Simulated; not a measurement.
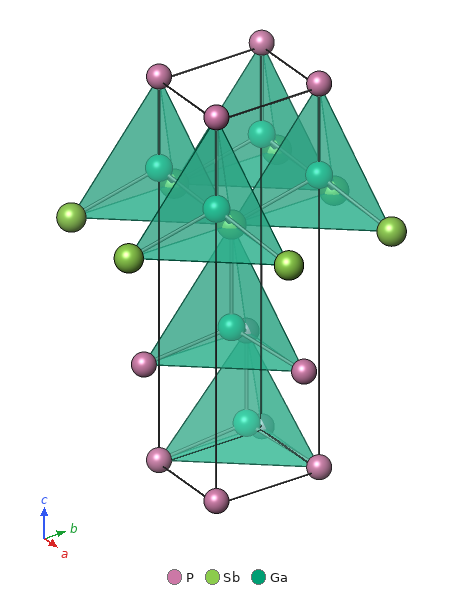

This polyhedral model is shown slightly off an axis. Atoms at the boundary of the conventional unit cell (the box) are drawn once for each face, edge or corner they touch. Some neighbours outside the box are added.

Ga₃SbP₂, space group P3m1 (No. 156), a = 4.02 Å, b = 4.02 Å, c = 9.86 Å, α = 90.00°, β = 90.00°, γ = 120.00°.

Computed with difference of finished runs, DFT, HSE06, plane waves, PAW. Settings: an energy cutoff of 420 eV.

What is the band gap, if any?

A semiconductor at this level, with a gap of 0.50 eV.

It goes back to a structure type filled with these elements by a generator (whether the compound takes this form wasn't checked). Earlier steps of the study may have refined or changed the cell and positions. It was the input of a calculation with the program.
